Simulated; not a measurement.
**Molecular dynamics, with input and output: CH6BNO (part 1 of 4)**

CH6BNO, computed with RKS PBE-D4/6-31G*.

It belongs to a series of runs on one base structure; here: dynamics from the start.

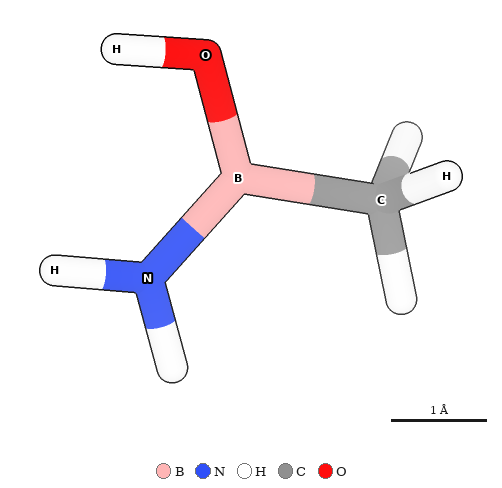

The starting structure (stick view, seen at a tilt). Bond lengths as drawn: B–C 1.59 Å, B–N 1.42 Å, B–O 1.39 Å, C–H 1.10 to 1.11 Å, H–N 1.02 Å and H–O 0.98 Å.

## Input
```yaml
crystal:
  periodic: [false, false, false]
  atoms:
    - { symbol: B, position_ang: [0.033853, -0.165793, 0.0146] }
    - { symbol: "N", position_ang: [-0.048474, 0.034351, 1.421364] }
    - { symbol: H, position_ang: [-0.892421, -0.067139, 1.981773] }
    - { symbol: H, position_ang: [0.763437, 0.302001, 1.97041] }
    - { symbol: C, position_ang: [1.404263, 0.021129, -0.761103] }
    - { symbol: H, position_ang: [1.684736, -0.911379, -1.284147] }
    - { symbol: H, position_ang: [1.304739, 0.79476, -1.544363] }
    - { symbol: H, position_ang: [2.247836, 0.308448, -0.109691] }
    - { symbol: O, position_ang: [-1.071815, -0.535706, -0.743286] }
    - { symbol: H, position_ang: [-1.872954, -0.627471, -0.192857] }
basis:
  gaussian: { orbitals: "6-31G*" }
hamiltonian:
  xc: pbe
  dispersion: d4
md:
  timestep: 0.5
  n_steps: 150
  ensemble: nve
  temperature: 1000.0
  initial_velocities: maxwell_boltzmann
  seed: 723956
  masses: [{ species: H, mass: 2.014 }]
```

Machine: 1 thread of Intel Xeon (Granite Rapids), 16 GiB of memory available, shared host.

Run as:
```bash
dft run input.yaml --threads 1 --pin off --max-ram 2048MiB --backend cpu --events-out ev --progress --plain --runs-dir out
```

## Output
```
Engine: dft, x86_64-unknown-linux-gnu
Functional definition: PBE
  parameter kappa = 0.804
  parameter beta = 0.06672455060314922
  exchange = pbe_x(kappa = kappa, mu = beta*pi^2/3)
  correlation = pbe_c(beta = beta)
895 factors; their error is unknown
mean field evaluation 1: about -5330.8399 eV, gradient 8.1e1 eV
mean field evaluation 2: about -5311.0549 eV, gradient 1.2e2 eV
mean field evaluation 4: about -5343.8009 eV, gradient 7.1e0 eV
mean field evaluation 8: about -5343.8593 eV, gradient 2.5e-1 eV
mean field evaluation 16: about -5343.8594 eV, gradient 4.6e-5 eV
mean field -5343.85944150 eV, -196.3832122772 hartree, gradient 4.6e-5 eV, S^2 0.000000; 0 other end points of the search recorded, 0 dependent functions left out
the calculation of the forces begins
reference -5343.85946308 eV, -196.3832130701 hartree; 16, 16 occupied and 56, 56 virtual orbitals, 895 factors
md step     0: t =     0.00 fs  T =  1000.0 K  F+E_penalty+E_count = -5343.99760875 eV  E_kin = 1.034080 eV  conserved = -5342.96352876 eV  (26 SCF iters)
these checks for a lower state are left out or cut short: starts, cluster_reference, orbital_swaps, neighbouring_geometries, increment
895 factors; their error is unknown
mean field -5343.84635281 eV, -196.3827312767 hartree, gradient 1.2e-5 eV, S^2 0.000000; 0 other end points of the search recorded, 0 dependent functions left out
the calculation of the forces begins
reference -5343.84637441 eV, -196.3827320703 hartree; 16, 16 occupied and 56, 56 virtual orbitals, 895 factors
md step     1: t =     0.50 fs  T =   987.7 K  F+E_penalty+E_count = -5343.98468357 eV  E_kin = 1.021319 eV  conserved = -5342.96336412 eV  (30 SCF iters, 3 dispersion substeps)
[... from here on the SCF iterations and repeated set-up lines of each step are left out, up to the last step ...]
md step     2: t =     1.00 fs  T =   953.5 K  F+E_penalty+E_count = -5343.94892739 eV  E_kin = 0.985973 eV  conserved = -5342.96295405 eV  (31 SCF iters, 3 dispersion substeps)
md step     3: t =     1.50 fs  T =   903.5 K  F+E_penalty+E_count = -5343.89667234 eV  E_kin = 0.934278 eV  conserved = -5342.96239446 eV  (31 SCF iters, 3 dispersion substeps)
md step     4: t =     2.00 fs  T =   845.9 K  F+E_penalty+E_count = -5343.83659484 eV  E_kin = 0.874777 eV  conserved = -5342.96181779 eV  (31 SCF iters, 3 dispersion substeps)
md step     5: t =     2.50 fs  T =   789.4 K  F+E_penalty+E_count = -5343.77766300 eV  E_kin = 0.816303 eV  conserved = -5342.96135986 eV  (31 SCF iters, 3 dispersion substeps)
md step     6: t =     3.00 fs  T =   740.7 K  F+E_penalty+E_count = -5343.72704810 eV  E_kin = 0.765933 eV  conserved = -5342.96111540 eV  (30 SCF iters, 3 dispersion substeps)
md step     7: t =     3.50 fs  T =   703.6 K  F+E_penalty+E_count = -5343.68865934 eV  E_kin = 0.727553 eV  conserved = -5342.96110617 eV  (31 SCF iters, 3 dispersion substeps)
md step     8: t =     4.00 fs  T =   678.4 K  F+E_penalty+E_count = -5343.66277129 eV  E_kin = 0.701488 eV  conserved = -5342.96128341 eV  (31 SCF iters, 3 dispersion substeps)
md step     9: t =     4.50 fs  T =   662.6 K  F+E_penalty+E_count = -5343.64672127 eV  E_kin = 0.685160 eV  conserved = -5342.96156083 eV  (32 SCF iters, 3 dispersion substeps)
md step    10: t =     5.00 fs  T =   652.1 K  F+E_penalty+E_count = -5343.63619738 eV  E_kin = 0.674341 eV  conserved = -5342.96185618 eV  (30 SCF iters, 3 dispersion substeps)
md step    11: t =     5.50 fs  T =   642.5 K  F+E_penalty+E_count = -5343.62651583 eV  E_kin = 0.664402 eV  conserved = -5342.96211406 eV  (30 SCF iters, 3 dispersion substeps)
md step    12: t =     6.00 fs  T =   629.8 K  F+E_penalty+E_count = -5343.61353109 eV  E_kin = 0.651226 eV  conserved = -5342.96230495 eV  (31 SCF iters, 3 dispersion substeps)
md step    13: t =     6.50 fs  T =   610.9 K  F+E_penalty+E_count = -5343.59416708 eV  E_kin = 0.631756 eV  conserved = -5342.96241078 eV  (31 SCF iters, 3 dispersion substeps)
md step    14: t =     7.00 fs  T =   584.4 K  F+E_penalty+E_count = -5343.56676115 eV  E_kin = 0.604350 eV  conserved = -5342.96241163 eV  (31 SCF iters, 3 dispersion substeps)
md step    15: t =     7.50 fs  T =   550.3 K  F+E_penalty+E_count = -5343.53139139 eV  E_kin = 0.569105 eV  conserved = -5342.96228678 eV  (31 SCF iters, 3 dispersion substeps)
md step    16: t =     8.00 fs  T =   510.7 K  F+E_penalty+E_count = -5343.49016673 eV  E_kin = 0.528135 eV  conserved = -5342.96203159 eV  (31 SCF iters, 3 dispersion substeps)
md step    17: t =     8.50 fs  T =   469.6 K  F+E_penalty+E_count = -5343.44723859 eV  E_kin = 0.485559 eV  conserved = -5342.96167959 eV  (26 SCF iters, 3 dispersion substeps)
md step    18: t =     9.00 fs  T =   432.2 K  F+E_penalty+E_count = -5343.40821697 eV  E_kin = 0.446904 eV  conserved = -5342.96131308 eV  (30 SCF iters, 3 dispersion substeps)
md step    19: t =     9.50 fs  T =   404.1 K  F+E_penalty+E_count = -5343.37886668 eV  E_kin = 0.417823 eV  conserved = -5342.96104368 eV  (29 SCF iters, 3 dispersion substeps)
md step    20: t =    10.00 fs  T =   389.2 K  F+E_penalty+E_count = -5343.36340132 eV  E_kin = 0.402438 eV  conserved = -5342.96096375 eV  (29 SCF iters, 3 dispersion substeps)
md step    21: t =    10.50 fs  T =   388.7 K  F+E_penalty+E_count = -5343.36309109 eV  E_kin = 0.401991 eV  conserved = -5342.96109966 eV  (30 SCF iters, 3 dispersion substeps)
md step    22: t =    11.00 fs  T =   400.8 K  F+E_penalty+E_count = -5343.37586488 eV  E_kin = 0.414464 eV  conserved = -5342.96140123 eV  (31 SCF iters, 3 dispersion substeps)
md step    23: t =    11.50 fs  T =   420.9 K  F+E_penalty+E_count = -5343.39706209 eV  E_kin = 0.435289 eV  conserved = -5342.96177317 eV  (31 SCF iters, 3 dispersion substeps)
md step    24: t =    12.00 fs  T =   443.6 K  F+E_penalty+E_count = -5343.42088323 eV  E_kin = 0.458763 eV  conserved = -5342.96212072 eV  (29 SCF iters, 3 dispersion substeps)
md step    25: t =    12.50 fs  T =   463.7 K  F+E_penalty+E_count = -5343.44187529 eV  E_kin = 0.479499 eV  conserved = -5342.96237632 eV  (31 SCF iters, 3 dispersion substeps)
md step    26: t =    13.00 fs  T =   477.3 K  F+E_penalty+E_count = -5343.45602945 eV  E_kin = 0.493527 eV  conserved = -5342.96250198 eV  (29 SCF iters, 3 dispersion substeps)
md step    27: t =    13.50 fs  T =   482.5 K  F+E_penalty+E_count = -5343.46141366 eV  E_kin = 0.498930 eV  conserved = -5342.96248324 eV  (30 SCF iters, 3 dispersion substeps)
md step    28: t =    14.00 fs  T =   479.7 K  F+E_penalty+E_count = -5343.45840137 eV  E_kin = 0.496072 eV  conserved = -5342.96232977 eV  (30 SCF iters, 3 dispersion substeps)
md step    29: t =    14.50 fs  T =   471.3 K  F+E_penalty+E_count = -5343.44948392 eV  E_kin = 0.487400 eV  conserved = -5342.96208347 eV  (30 SCF iters, 3 dispersion substeps)
md step    30: t =    15.00 fs  T =   461.0 K  F+E_penalty+E_count = -5343.43857580 eV  E_kin = 0.476757 eV  conserved = -5342.96181852 eV  (30 SCF iters, 3 dispersion substeps)
md step    31: t =    15.50 fs  T =   452.8 K  F+E_penalty+E_count = -5343.42983978 eV  E_kin = 0.468217 eV  conserved = -5342.96162243 eV  (29 SCF iters, 3 dispersion substeps)
md step    32: t =    16.00 fs  T =   449.5 K  F+E_penalty+E_count = -5343.42633701 eV  E_kin = 0.464776 eV  conserved = -5342.96156094 eV  (29 SCF iters, 3 dispersion substeps)
md step    33: t =    16.50 fs  T =   452.0 K  F+E_penalty+E_count = -5343.42902164 eV  E_kin = 0.467373 eV  conserved = -5342.96164911 eV  (29 SCF iters, 3 dispersion substeps)
md step    34: t =    17.00 fs  T =   459.0 K  F+E_penalty+E_count = -5343.43650375 eV  E_kin = 0.474655 eV  conserved = -5342.96184917 eV  (28 SCF iters, 3 dispersion substeps)
md step    35: t =    17.50 fs  T =   467.6 K  F+E_penalty+E_count = -5343.44562047 eV  E_kin = 0.483527 eV  conserved = -5342.96209307 eV  (27 SCF iters, 3 dispersion substeps)
md step    36: t =    18.00 fs  T =   474.0 K  F+E_penalty+E_count = -5343.45247651 eV  E_kin = 0.490162 eV  conserved = -5342.96231444 eV  (29 SCF iters, 3 dispersion substeps)
md step    37: t =    18.50 fs  T =   474.8 K  F+E_penalty+E_count = -5343.45349658 eV  E_kin = 0.491031 eV  conserved = -5342.96246558 eV  (29 SCF iters, 3 dispersion substeps)
md step    38: t =    19.00 fs  T =   467.8 K  F+E_penalty+E_count = -5343.44621453 eV  E_kin = 0.483697 eV  conserved = -5342.96251785 eV  (29 SCF iters, 3 dispersion substeps)
md step    39: t =    19.50 fs  T =   451.9 K  F+E_penalty+E_count = -5343.42976895 eV  E_kin = 0.467315 eV  conserved = -5342.96245396 eV  (29 SCF iters, 3 dispersion substeps)
md step    40: t =    20.00 fs  T =   428.3 K  F+E_penalty+E_count = -5343.40519383 eV  E_kin = 0.442928 eV  conserved = -5342.96226608 eV  (29 SCF iters, 3 dispersion substeps)
md step    41: t =    20.50 fs  T =   399.9 K  F+E_penalty+E_count = -5343.37552015 eV  E_kin = 0.413554 eV  conserved = -5342.96196589 eV  (29 SCF iters, 3 dispersion substeps)
md step    42: t =    21.00 fs  T =   371.3 K  F+E_penalty+E_count = -5343.34553950 eV  E_kin = 0.383938 eV  conserved = -5342.96160117 eV  (30 SCF iters, 3 dispersion substeps)
md step    43: t =    21.50 fs  T =   347.9 K  F+E_penalty+E_count = -5343.32100127 eV  E_kin = 0.359738 eV  conserved = -5342.96126287 eV  (30 SCF iters, 3 dispersion substeps)
md step    44: t =    22.00 fs  T =   334.7 K  F+E_penalty+E_count = -5343.30717771 eV  E_kin = 0.346115 eV  conserved = -5342.96106309 eV  (30 SCF iters, 3 dispersion substeps)
md step    45: t =    22.50 fs  T =   334.7 K  F+E_penalty+E_count = -5343.30714653 eV  E_kin = 0.346060 eV  conserved = -5342.96108641 eV  (30 SCF iters, 3 dispersion substeps)
md step    46: t =    23.00 fs  T =   347.3 K  F+E_penalty+E_count = -5343.32052071 eV  E_kin = 0.359179 eV  conserved = -5342.96134131 eV  (30 SCF iters, 3 dispersion substeps)
md step    47: t =    23.50 fs  T =   369.0 K  F+E_penalty+E_count = -5343.34332499 eV  E_kin = 0.381574 eV  conserved = -5342.96175070 eV  (30 SCF iters, 3 dispersion substeps)
md step    48: t =    24.00 fs  T =   393.6 K  F+E_penalty+E_count = -5343.36916171 eV  E_kin = 0.406973 eV  conserved = -5342.96218875 eV  (30 SCF iters, 3 dispersion substeps)
md step    49: t =    24.50 fs  T =   414.5 K  F+E_penalty+E_count = -5343.39113191 eV  E_kin = 0.428596 eV  conserved = -5342.96253609 eV  (30 SCF iters, 3 dispersion substeps)
md step    50: t =    25.00 fs  T =   426.4 K  F+E_penalty+E_count = -5343.40369352 eV  E_kin = 0.440976 eV  conserved = -5342.96271780 eV  (30 SCF iters, 3 dispersion substeps)
md step    51: t =    25.50 fs  T =   426.6 K  F+E_penalty+E_count = -5343.40387273 eV  E_kin = 0.441162 eV  conserved = -5342.96271057 eV  (30 SCF iters, 3 dispersion substeps)
md step    52: t =    26.00 fs  T =   415.0 K  F+E_penalty+E_count = -5343.39169029 eV  E_kin = 0.429161 eV  conserved = -5342.96252898 eV  (30 SCF iters, 3 dispersion substeps)
md step    53: t =    26.50 fs  T =   394.3 K  F+E_penalty+E_count = -5343.36997113 eV  E_kin = 0.407760 eV  conserved = -5342.96221076 eV  (31 SCF iters, 3 dispersion substeps)
md step    54: t =    27.00 fs  T =   369.3 K  F+E_penalty+E_count = -5343.34374785 eV  E_kin = 0.381937 eV  conserved = -5342.96181053 eV  (27 SCF iters, 3 dispersion substeps)
md step    55: t =    27.50 fs  T =   346.2 K  F+E_penalty+E_count = -5343.31936349 eV  E_kin = 0.357962 eV  conserved = -5342.96140099 eV  (29 SCF iters, 3 dispersion substeps)
md step    56: t =    28.00 fs  T =   330.9 K  F+E_penalty+E_count = -5343.30328672 eV  E_kin = 0.342216 eV  conserved = -5342.96107042 eV  (30 SCF iters, 3 dispersion substeps)
md step    57: t =    28.50 fs  T =   328.6 K  F+E_penalty+E_count = -5343.30070438 eV  E_kin = 0.339797 eV  conserved = -5342.96090740 eV  (29 SCF iters, 3 dispersion substeps)
md step    58: t =    29.00 fs  T =   341.5 K  F+E_penalty+E_count = -5343.31414270 eV  E_kin = 0.353171 eV  conserved = -5342.96097173 eV  (29 SCF iters, 3 dispersion substeps)
md step    59: t =    29.50 fs  T =   368.7 K  F+E_penalty+E_count = -5343.34255621 eV  E_kin = 0.381290 eV  conserved = -5342.96126592 eV  (29 SCF iters, 3 dispersion substeps)
md step    60: t =    30.00 fs  T =   405.7 K  F+E_penalty+E_count = -5343.38130440 eV  E_kin = 0.419578 eV  conserved = -5342.96172665 eV  (30 SCF iters, 3 dispersion substeps)
md step    61: t =    30.50 fs  T =   445.7 K  F+E_penalty+E_count = -5343.42313431 eV  E_kin = 0.460889 eV  conserved = -5342.96224493 eV  (30 SCF iters, 3 dispersion substeps)
md step    62: t =    31.00 fs  T =   480.8 K  F+E_penalty+E_count = -5343.45986892 eV  E_kin = 0.497166 eV  conserved = -5342.96270294 eV  (28 SCF iters, 3 dispersion substeps)
md step    63: t =    31.50 fs  T =   504.1 K  F+E_penalty+E_count = -5343.48425379 eV  E_kin = 0.521248 eV  conserved = -5342.96300570 eV  (28 SCF iters, 3 dispersion substeps)
md step    64: t =    32.00 fs  T =   511.0 K  F+E_penalty+E_count = -5343.49147403 eV  E_kin = 0.528379 eV  conserved = -5342.96309533 eV  (29 SCF iters, 3 dispersion substeps)
md step    65: t =    32.50 fs  T =   500.1 K  F+E_penalty+E_count = -5343.48009650 eV  E_kin = 0.517144 eV  conserved = -5342.96295243 eV  (28 SCF iters, 3 dispersion substeps)
md step    66: t =    33.00 fs  T =   473.6 K  F+E_penalty+E_count = -5343.45238720 eV  E_kin = 0.489791 eV  conserved = -5342.96259588 eV  (31 SCF iters, 3 dispersion substeps)
md step    67: t =    33.50 fs  T =   437.0 K  F+E_penalty+E_count = -5343.41399342 eV  E_kin = 0.451907 eV  conserved = -5342.96208683 eV  (30 SCF iters, 3 dispersion substeps)
md step    68: t =    34.00 fs  T =   397.9 K  F+E_penalty+E_count = -5343.37294109 eV  E_kin = 0.411411 eV  conserved = -5342.96153053 eV  (30 SCF iters, 3 dispersion substeps)
md step    69: t =    34.50 fs  T =   364.5 K  F+E_penalty+E_count = -5343.33796067 eV  E_kin = 0.376901 eV  conserved = -5342.96105930 eV  (29 SCF iters, 3 dispersion substeps)
md step    70: t =    35.00 fs  T =   343.9 K  F+E_penalty+E_count = -5343.31643170 eV  E_kin = 0.355640 eV  conserved = -5342.96079127 eV  (29 SCF iters, 3 dispersion substeps)
md step    71: t =    35.50 fs  T =   340.2 K  F+E_penalty+E_count = -5343.31257517 eV  E_kin = 0.351793 eV  conserved = -5342.96078240 eV  (29 SCF iters, 3 dispersion substeps)
md step    72: t =    36.00 fs  T =   353.5 K  F+E_penalty+E_count = -5343.32659634 eV  E_kin = 0.365592 eV  conserved = -5342.96100473 eV  (29 SCF iters, 3 dispersion substeps)
md step    73: t =    36.50 fs  T =   380.7 K  F+E_penalty+E_count = -5343.35508905 eV  E_kin = 0.393721 eV  conserved = -5342.96136846 eV  (28 SCF iters, 3 dispersion substeps)
md step    74: t =    37.00 fs  T =   416.4 K  F+E_penalty+E_count = -5343.39238398 eV  E_kin = 0.430614 eV  conserved = -5342.96177000 eV  (31 SCF iters, 3 dispersion substeps)
md step    75: t =    37.50 fs  T =   454.5 K  F+E_penalty+E_count = -5343.43214151 eV  E_kin = 0.470010 eV  conserved = -5342.96213159 eV  (29 SCF iters, 3 dispersion substeps)
md step    76: t =    38.00 fs  T =   489.5 K  F+E_penalty+E_count = -5343.46859623 eV  E_kin = 0.506184 eV  conserved = -5342.96241215 eV  (30 SCF iters, 3 dispersion substeps)
md step    77: t =    38.50 fs  T =   517.1 K  F+E_penalty+E_count = -5343.49726670 eV  E_kin = 0.534673 eV  conserved = -5342.96259404 eV  (30 SCF iters, 3 dispersion substeps)
md step    78: t =    39.00 fs  T =   534.4 K  F+E_penalty+E_count = -5343.51529480 eV  E_kin = 0.552630 eV  conserved = -5342.96266511 eV  (30 SCF iters, 3 dispersion substeps)
md step    79: t =    39.50 fs  T =   540.6 K  F+E_penalty+E_count = -5343.52166647 eV  E_kin = 0.559056 eV  conserved = -5342.96261042 eV  (30 SCF iters, 3 dispersion substeps)
md step    80: t =    40.00 fs  T =   536.7 K  F+E_penalty+E_count = -5343.51743042 eV  E_kin = 0.555011 eV  conserved = -5342.96241897 eV  (30 SCF iters, 3 dispersion substeps)
md step    81: t =    40.50 fs  T =   525.8 K  F+E_penalty+E_count = -5343.50581396 eV  E_kin = 0.543712 eV  conserved = -5342.96210184 eV  (30 SCF iters, 3 dispersion substeps)
md step    82: t =    41.00 fs  T =   512.8 K  F+E_penalty+E_count = -5343.49198329 eV  E_kin = 0.530276 eV  conserved = -5342.96170759 eV  (30 SCF iters, 3 dispersion substeps)
md step    83: t =    41.50 fs  T =   503.7 K  F+E_penalty+E_count = -5343.48222938 eV  E_kin = 0.520906 eV  conserved = -5342.96132381 eV  (30 SCF iters, 3 dispersion substeps)
md step    84: t =    42.00 fs  T =   504.3 K  F+E_penalty+E_count = -5343.48258929 eV  E_kin = 0.521535 eV  conserved = -5342.96105417 eV  (30 SCF iters, 3 dispersion substeps)
md step    85: t =    42.50 fs  T =   518.6 K  F+E_penalty+E_count = -5343.49724907 eV  E_kin = 0.536268 eV  conserved = -5342.96098154 eV  (30 SCF iters, 3 dispersion substeps)
md step    86: t =    43.00 fs  T =   547.5 K  F+E_penalty+E_count = -5343.52728258 eV  E_kin = 0.566147 eV  conserved = -5342.96113584 eV  (29 SCF iters, 3 dispersion substeps)
```

Run time: the PBE-D4/6-31G* dynamics run behind this (10 atoms in its input) needed 2.3 min of wall time on one thread of Intel Xeon 6975P-C (Granite Rapids). The machine was shared with other jobs. The program was a development build.
